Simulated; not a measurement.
## Run report: CH3Cl2Si (charge +1), geometry relaxation

The run: geometry relaxation of CH3Cl2Si, charge +1. Method and program: B3LYP/def2-SVP, RKS.

The geometry comes from this level: PBE0-D4/def2-TZVP. Figures and captions count atoms from 1; the log counts them from 0 in places.

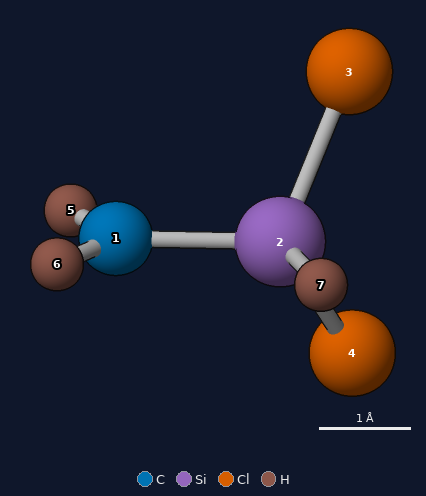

The structure as given in the input (ball-and-stick view, seen at a tilt; atoms are numbered from 1 in the order of the input).

Input file
```yaml
crystal:
  periodic: [false, false, false]
  atoms:
    - {symbol: C, position_ang: [-0.692700, 0.892600, 0.197500]}
    - {symbol: Si, position_ang: [0.466300, -0.499500, -0.003900]}
    - {symbol: Cl, position_ang: [1.593800, -0.235400, -1.694300]}
    - {symbol: Cl, position_ang: [-0.574000, -2.252500, -0.209200]}
    - {symbol: H, position_ang: [-1.447700, 1.127200, -0.545500]}
    - {symbol: H, position_ang: [-0.668800, 1.540600, 1.067500]}
    - {symbol: H, position_ang: [1.384500, -0.641000, 1.142000]}
basis:
  gaussian: {orbitals: def2-SVP}
relax: {}
total_charge: 1
hamiltonian: {xc: {name: B3LYP}}
```

Hardware: 1 thread of Intel Xeon @ 2.90GHz (Ice Lake), 32 GiB of memory available, shared host.

Command:
```bash
dft run run.yaml --threads 1 --pin off --max-ram 3480MiB --events-out events.jsonl --progress --plain --runs-dir runs
```

The program's output
```
The last accepted step is kept in runs//last_step.txt (removed where the run ends without a failure and the disk answers)
Functional definition: B3LYP
  name "B3LYP"
  parameter a0 = 0.2
  parameter ax = 0.72
  parameter ac = 0.81
  exchange = (1 - a0 - ax)*slater_x + ax*b88_x + a0*exact_x
  correlation = (1 - ac)*vwn_rpa_c + ac*lyp_c
846 factors; integrals over basis functions are off by at most 4.2e-4 eV
mean field evaluation 1: about -33988.3195 eV, gradient 2.9e1 eV
mean field evaluation 2: about -33988.7613 eV, gradient 2.4e1 eV
mean field evaluation 4: about -33990.3841 eV, gradient 2.1e0 eV
mean field evaluation 8: about -33990.4019 eV, gradient 3.0e-2 eV
mean field evaluation 16: about -33990.4019 eV, gradient 3.1e-5 eV
mean field -33990.40190798 eV, -1249.1242305962 hartree, gradient 3.1e-5 eV, S^2 0.000000; 0 other end points of the search recorded, 0 dependent functions left out
the calculation of the forces begins
reference -33990.40212579 eV, -1249.1242386009 hartree; 28, 28 occupied and 55, 55 virtual orbitals, 846 factors
relax step   1: F+E_penalty+E_count = -33990.40190798 eV  Δ(F+E_penalty+E_count) = +0.000e0 eV  max|allowed force component| = 2.292e0 eV/Å  Δτ_max = 0.0000 Å  (29 SCF iters, accepted)
these checks for a lower state are left out or cut short: starts, cluster_reference, orbital_swaps, neighbouring_geometries, increment
846 factors; integrals over basis functions are off by at most 4.5e-4 eV
mean field -33990.73881525 eV, -1249.1366117103 hartree, gradient 2.6e-5 eV, S^2 0.000000; 0 other end points of the search recorded, 0 dependent functions left out
[... from here on the field's lines of each further geometry are left out, up to the last ...]
relax step   2: F+E_penalty+E_count = -33990.73881525 eV  Δ(F+E_penalty+E_count) = -3.369e-1 eV  max|allowed force component| = 8.087e-1 eV/Å  Δτ_max = 0.1951 Å  (35 SCF iters, accepted)
relax step   3: F+E_penalty+E_count = -33990.72155259 eV  Δ(F+E_penalty+E_count) = +1.726e-2 eV  max|allowed force component| = 1.178e0 eV/Å  Δτ_max = 0.1142 Å  (31 SCF iters, rejected (line search))
relax step   4: F+E_penalty+E_count = -33990.78382906 eV  Δ(F+E_penalty+E_count) = -4.501e-2 eV  max|allowed force component| = 2.968e-1 eV/Å  Δτ_max = 0.0557 Å  (32 SCF iters, accepted)
relax step   5: F+E_penalty+E_count = -33990.80594094 eV  Δ(F+E_penalty+E_count) = -2.211e-2 eV  max|allowed force component| = 1.596e-1 eV/Å  Δτ_max = 0.0995 Å  (31 SCF iters, accepted)
relax step   6: F+E_penalty+E_count = -33990.81220179 eV  Δ(F+E_penalty+E_count) = -6.261e-3 eV  max|allowed force component| = 1.980e-1 eV/Å  Δτ_max = 0.0418 Å  (31 SCF iters, accepted)
relax step   7: F+E_penalty+E_count = -33990.86906858 eV  Δ(F+E_penalty+E_count) = -5.687e-2 eV  max|allowed force component| = 5.287e-1 eV/Å  Δτ_max = 0.1954 Å  (32 SCF iters, accepted)
relax step   8: F+E_penalty+E_count = -33991.01836304 eV  Δ(F+E_penalty+E_count) = -1.493e-1 eV  max|allowed force component| = 1.101e0 eV/Å  Δτ_max = 0.1928 Å  (34 SCF iters, accepted)
relax step   9: F+E_penalty+E_count = -33991.26420970 eV  Δ(F+E_penalty+E_count) = -2.458e-1 eV  max|allowed force component| = 1.446e0 eV/Å  Δτ_max = 0.1921 Å  (31 SCF iters, accepted)
relax step  10: F+E_penalty+E_count = -33991.55290657 eV  Δ(F+E_penalty+E_count) = -2.887e-1 eV  max|allowed force component| = 1.055e0 eV/Å  Δτ_max = 0.1952 Å  (30 SCF iters, accepted)
relax step  11: F+E_penalty+E_count = -33991.62626611 eV  Δ(F+E_penalty+E_count) = -7.336e-2 eV  max|allowed force component| = 1.032e0 eV/Å  Δτ_max = 0.1081 Å  (28 SCF iters, accepted)
relax step  12: F+E_penalty+E_count = -33991.49202029 eV  Δ(F+E_penalty+E_count) = +1.342e-1 eV  max|allowed force component| = 1.296e0 eV/Å  Δτ_max = 0.2000 Å  (29 SCF iters, rejected (line search))
relax step  13: F+E_penalty+E_count = -33991.69033150 eV  Δ(F+E_penalty+E_count) = -6.407e-2 eV  max|allowed force component| = 3.065e-1 eV/Å  Δτ_max = 0.0884 Å  (28 SCF iters, accepted)
relax step  14: F+E_penalty+E_count = -33991.69540968 eV  Δ(F+E_penalty+E_count) = -5.078e-3 eV  max|allowed force component| = 1.143e-1 eV/Å  Δτ_max = 0.0263 Å  (30 SCF iters, accepted)
relax step  15: F+E_penalty+E_count = -33991.69633712 eV  Δ(F+E_penalty+E_count) = -9.274e-4 eV  max|allowed force component| = 7.160e-2 eV/Å  Δτ_max = 0.0141 Å  (28 SCF iters, accepted)
the calculation of the forces begins
reference -33991.69690902 eV, -1249.1718210068 hartree; 28, 28 occupied and 55, 55 virtual orbitals, 846 factors
relax step  16: F+E_penalty+E_count = -33991.69669063 eV  Δ(F+E_penalty+E_count) = -3.535e-4 eV  max|allowed force component| = 8.572e-3 eV/Å  Δτ_max = 0.0072 Å  (24 SCF iters, accepted)
846 factors; integrals over basis functions are off by at most 5.0e-4 eV
mean field evaluation 128: about -33981.8808 eV, gradient 5.8e1 eV
```

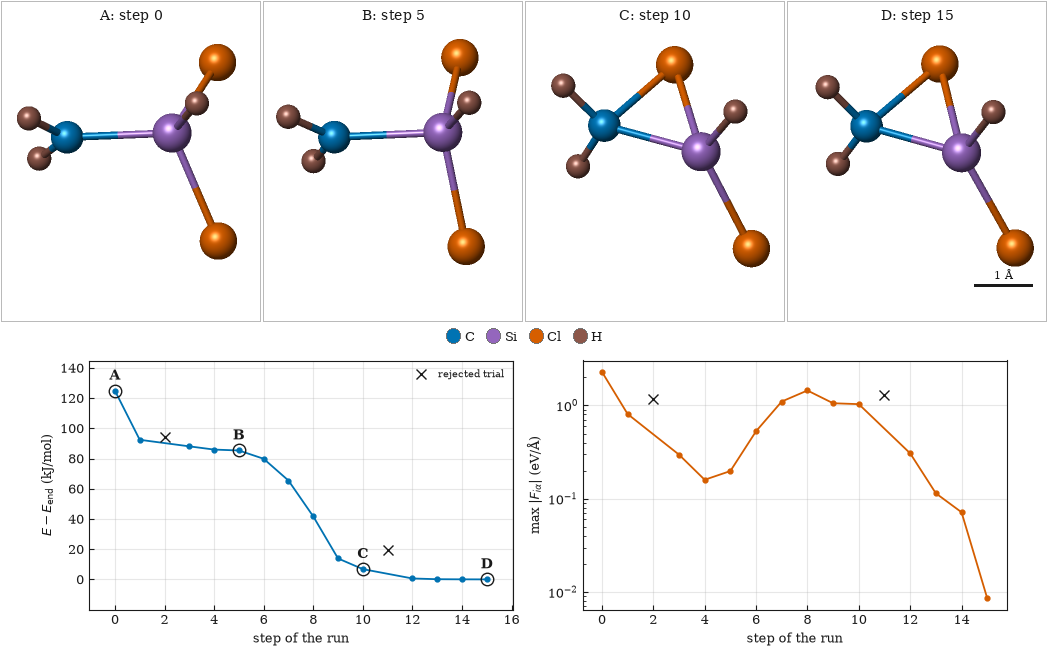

Frames of the relaxation (ball-and-stick view, seen at a tilt) above the curves, on which the letters mark them (the first geometry is step 0 here and step 1 in the log).

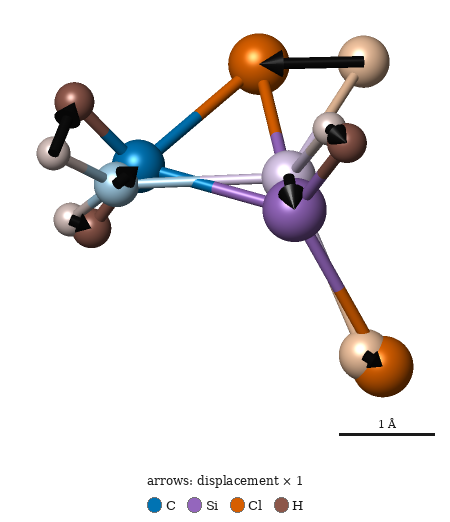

Start (faint) and end (solid) with the displacements as black arrows, at true length (ball-and-stick view, seen at a tilt). The two geometries are laid on each other by the best rigid fit. After 15 geometry steps the energy has fallen by 124.9 kJ/mol. The largest force component goes from 2.3 to 0.0086 eV/Å. The line search rejected the trial steps at points 2, 11 (counted from 0) and went back. Cl3 moves most after the best rigid fit: 1.11 Å. Largest moves by element: Cl 1.11 Å, H 0.73 Å, Si 0.49 Å, C 0.35 Å. Distances before and after: C1–Cl3 3.175 → 1.912 Å, Si2–Cl3 2.049 → 2.277 Å, Si2–Cl4 2.049 → 1.996 Å, C1–Si2 1.823 → 1.843 Å. New bonds form: C1–Cl3 (3.17 → 1.91 Å). Among the angles that change: C1–Si2–Cl3 110.0° → 54.1°, Cl4–Si2–H7 108.2° → 118.3°, C1–Si2–Cl4 110.0° → 120.0°. (Atoms are counted from 1 in the order of the input.)

```
mean field -33991.69669063 eV, -1249.1718129811 hartree, gradient 1.8e-5 eV, S^2 0.000000; 1 other end points of the search recorded, 0 dependent functions left out
the calculation of the forces begins
reference -33991.69690902 eV, -1249.1718210068 hartree; 28, 28 occupied and 55, 55 virtual orbitals, 846 factors
Total energy: -33991.69690902 eV, -1249.1718210068 hartree
Atom 0 at    -0.451619     0.842540    -0.041032 Å, force     0.000370     0.001494    -0.008572 eV/Å
Atom 1 at     0.316440    -0.786397     0.349702 Å, force     0.007030     0.002981     0.004187 eV/Å
Atom 2 at     0.922847     0.604512    -1.348521 Å, force     0.000786    -0.004390     0.000502 eV/Å
Atom 3 at    -0.556511    -2.473420    -0.262068 Å, force    -0.002559    -0.000812    -0.000160 eV/Å
Atom 4 at    -1.411907     0.892020    -0.569845 Å, force     0.002584     0.000298     0.002511 eV/Å
Atom 5 at    -0.204437     1.738198     0.543317 Å, force    -0.004185    -0.002006     0.006827 eV/Å
Atom 6 at     1.446587    -0.885452     1.282547 Å, force    -0.004025     0.002435    -0.005295 eV/Å
Dipole moment:    -0.035854     0.458411     0.447057 e Å
```

Trajectory as extended XYZ (Å, eV, eV/Å), 14 of the 16 frames kept, from step=1 to step=16
```
7
Properties=species:S:1:pos:R:3:forces:R:3 step=1 energy=-33990.40191
C    -0.6927    0.8926    0.1975   -0.5304   0.3291  -0.3809
Si    0.4663   -0.4995   -0.0039    2.1563  -2.2915   0.0733
Cl    1.5938   -0.2354   -1.6943   -0.3521   0.5910   0.0090
Cl   -0.5740   -2.2525   -0.2092   -0.5035   0.4318   0.1245
H    -1.4477    1.1272   -0.5455   -0.5025   0.2256  -0.4001
H    -0.6688    1.5406    1.0675   -0.0675   0.4553   0.5128
H     1.3845   -0.6410    1.1420   -0.2003   0.2586   0.0613
7
Properties=species:S:1:pos:R:3:forces:R:3 step=2 energy=-33990.73881
C    -0.6470    0.8285    0.1528   -0.2970   0.1795   0.1206
Si    0.5643   -0.5838    0.0268    0.4675  -0.8087  -0.4395
Cl    1.5354   -0.0507   -1.7177   -0.2956   0.0141   0.4640
Cl   -0.7423   -2.1735   -0.1539    0.2348   0.5079   0.1133
H    -1.4152    1.0496   -0.6008   -0.0467   0.0065  -0.1783
H    -0.6625    1.4959    1.0293   -0.0746   0.1863   0.0172
H     1.4286   -0.6340    1.2176    0.0117  -0.0855  -0.0973
7
Properties=species:S:1:pos:R:3:forces:R:3 step=3 energy=-33990.72155 accepted=F
C    -0.6957    0.7615    0.1806    0.7475   1.1775  -0.3883
Si    0.5902   -0.6194    0.0451   -0.2928  -0.2173  -0.0969
Cl    1.4821    0.0443   -1.6833   -0.1703  -0.0368   0.2879
Cl   -0.7721   -2.1409   -0.1162    0.1268  -0.0373   0.0016
H    -1.3651    1.0416   -0.6631   -0.0750  -0.4229   0.3200
H    -0.6585    1.5416    0.9788   -0.3729  -0.4090  -0.0493
H     1.4805   -0.6966    1.2122    0.0368  -0.0543  -0.0750
7
Properties=species:S:1:pos:R:3:forces:R:3 step=4 energy=-33990.78383
C    -0.6534    0.8133    0.1555    0.0020   0.2575   0.0973
Si    0.5833   -0.6047    0.0345    0.0385  -0.2968  -0.1927
Cl    1.5086   -0.0067   -1.6964   -0.1194   0.0116   0.2066
Cl   -0.7594   -2.1457   -0.1330    0.1215   0.1902   0.0517
H    -1.3986    1.0329   -0.6283    0.0203  -0.1000  -0.0361
H    -0.6793    1.5166    1.0103   -0.0969   0.0050  -0.0733
H     1.4602   -0.6737    1.2114    0.0340  -0.0675  -0.0535
7
Properties=species:S:1:pos:R:3:forces:R:3 step=6 energy=-33990.81220
C    -0.6410    0.8235    0.1702    0.0242   0.1000  -0.1030
Si    0.5841   -0.6187    0.0639   -0.1453  -0.1112   0.1309
Cl    1.4592    0.0838   -1.6479   -0.0350   0.0851  -0.0232
Cl   -0.7827   -2.1216   -0.1195    0.0564  -0.0183  -0.0223
H    -1.3719    0.9371   -0.6578    0.1176   0.0087   0.1980
H    -0.7010    1.6055    0.9559   -0.0057  -0.0892  -0.1657
H     1.5147   -0.7775    1.1893   -0.0122   0.0249  -0.0147
7
Properties=species:S:1:pos:R:3:forces:R:3 step=7 energy=-33990.86907
C    -0.6103    0.8202    0.1798   -0.0798   0.5287  -0.3189
Si    0.5585   -0.6665    0.1110   -0.4589  -0.2112   0.4649
Cl    1.3376    0.2199   -1.5782   -0.0281   0.2270  -0.0388
Cl   -0.7735   -2.1796   -0.1385    0.2027  -0.0837  -0.0770
H    -1.3309    0.8685   -0.6713    0.1420  -0.0075   0.4218
H    -0.6509    1.7191    0.8530    0.2217  -0.4826  -0.3834
H     1.5308   -0.8495    1.1982    0.0004   0.0292  -0.0686
7
Properties=species:S:1:pos:R:3:forces:R:3 step=8 energy=-33991.01836
C    -0.5827    0.8270    0.1695   -0.0192   0.9114  -0.5027
Si    0.5161   -0.7095    0.1616   -0.5734  -0.2916   0.6351
Cl    1.2300    0.3524   -1.4885   -0.1967   0.3292   0.1008
Cl   -0.7425   -2.2625   -0.1738    0.3302   0.0372  -0.0926
H    -1.3412    0.8104   -0.6556    0.2065   0.0604   0.6017
H    -0.5498    1.8235    0.7310    0.2897  -1.1012  -0.6253
H     1.5314   -0.9093    1.2099   -0.0370   0.0547  -0.1171
7
Properties=species:S:1:pos:R:3:forces:R:3 step=9 energy=-33991.26421
C    -0.5518    0.8365    0.1299    0.2169   0.9029  -0.5971
Si    0.4693   -0.7465    0.2178   -0.6175  -0.1694   0.6800
Cl    1.1256    0.4684   -1.3886   -0.3327   0.3663   0.0991
Cl   -0.6960   -2.3401   -0.2194    0.3388   0.1541  -0.0594
H    -1.3868    0.7804   -0.6164    0.3450   0.1316   0.5764
H    -0.4207    1.8794    0.6003    0.1162  -1.4456  -0.5757
H     1.5218   -0.9460    1.2305   -0.0666   0.0601  -0.1233
7
Properties=species:S:1:pos:R:3:forces:R:3 step=10 energy=-33991.55291
C    -0.4929    0.8440    0.0342    0.1689   0.4077  -0.1956
Si    0.4191   -0.7798    0.2895   -0.7908   0.0513   0.6009
Cl    0.9912    0.5722   -1.2925    0.0279   0.3338  -0.4054
Cl   -0.6561   -2.3948   -0.2484    0.2906   0.1274  -0.0130
H    -1.4106    0.7926   -0.5996    0.4215   0.1011   0.4158
H    -0.3065    1.8505    0.5164   -0.0805  -1.0552  -0.3125
H     1.5170   -0.9526    1.2545   -0.0375   0.0339  -0.0902
7
Properties=species:S:1:pos:R:3:forces:R:3 step=11 energy=-33991.62627
C    -0.4422    0.8532   -0.0482   -0.5875   0.0753   0.5801
Si    0.3434   -0.7951    0.3540   -0.3975   0.2413   0.2529
Cl    0.9015    0.6277   -1.2803    0.8232  -0.0505  -1.0320
Cl   -0.5905   -2.4535   -0.2656    0.0994   0.0672   0.0097
H    -1.4169    0.8382   -0.5819    0.3659   0.0978   0.2763
H    -0.2169    1.7923    0.4997   -0.2572  -0.4648  -0.0193
H     1.4830   -0.9308    1.2763   -0.0464   0.0337  -0.0677
7
Properties=species:S:1:pos:R:3:forces:R:3 step=13 energy=-33991.69033
C    -0.4403    0.8486   -0.0562   -0.0531  -0.1838   0.1249
Si    0.3199   -0.7912    0.3523   -0.0098   0.3065  -0.0354
Cl    0.9286    0.6245   -1.3644   -0.0864  -0.0544   0.1312
Cl   -0.5660   -2.4692   -0.2563   -0.0079  -0.0525  -0.0305
H    -1.4179    0.8759   -0.5641    0.1759   0.0499   0.0018
H    -0.2099    1.7393    0.5491    0.0060  -0.0740  -0.1203
H     1.4469   -0.8960    1.2936   -0.0246   0.0082  -0.0717
7
Properties=species:S:1:pos:R:3:forces:R:3 step=14 energy=-33991.69541
C    -0.4510    0.8435   -0.0404   -0.0069  -0.0036  -0.0511
Si    0.3098   -0.7871    0.3599    0.0079  -0.0820  -0.1008
Cl    0.9227    0.6069   -1.3457    0.0009  -0.0190   0.0389
Cl   -0.5606   -2.4782   -0.2626    0.0493   0.1143   0.0583
H    -1.4068    0.8923   -0.5780   -0.0062  -0.0029   0.0448
H    -0.2087    1.7395    0.5456   -0.0029  -0.0024   0.0054
H     1.4560   -0.8849    1.2751   -0.0420  -0.0045   0.0045
7
Properties=species:S:1:pos:R:3:forces:R:3 step=15 energy=-33991.69634
C    -0.4521    0.8422   -0.0410   -0.0081  -0.0005   0.0144
Si    0.3155   -0.7865    0.3470    0.0612   0.0358   0.0711
Cl    0.9219    0.5974   -1.3480    0.0152   0.0330  -0.0276
Cl   -0.5545   -2.4715   -0.2639   -0.0370  -0.0716  -0.0197
H    -1.4117    0.8948   -0.5696   -0.0107   0.0029  -0.0084
H    -0.2032    1.7350    0.5471    0.0044   0.0076  -0.0104
H     1.4455   -0.8794    1.2826   -0.0249  -0.0072  -0.0194
7
Properties=species:S:1:pos:R:3:forces:R:3 step=16 energy=-33991.69669
C    -0.4516    0.8425   -0.0410    0.0004   0.0015  -0.0086
Si    0.3164   -0.7864    0.3497    0.0070   0.0030   0.0042
Cl    0.9228    0.6045   -1.3485    0.0008  -0.0044   0.0005
Cl   -0.5565   -2.4734   -0.2621   -0.0026  -0.0008  -0.0002
H    -1.4119    0.8920   -0.5698    0.0026   0.0003   0.0025
H    -0.2044    1.7382    0.5433   -0.0042  -0.0020   0.0068
H     1.4466   -0.8855    1.2825   -0.0040   0.0024  -0.0053
```

Summary

```csv
quantity,value
outcome,converged
total energy,−1249.171821 hartree
basis functions,83
largest force,0.009 eV/Å
SCF solution under orbital rotations,stable
wall time,50 s
peak memory,0.18 GiB
```
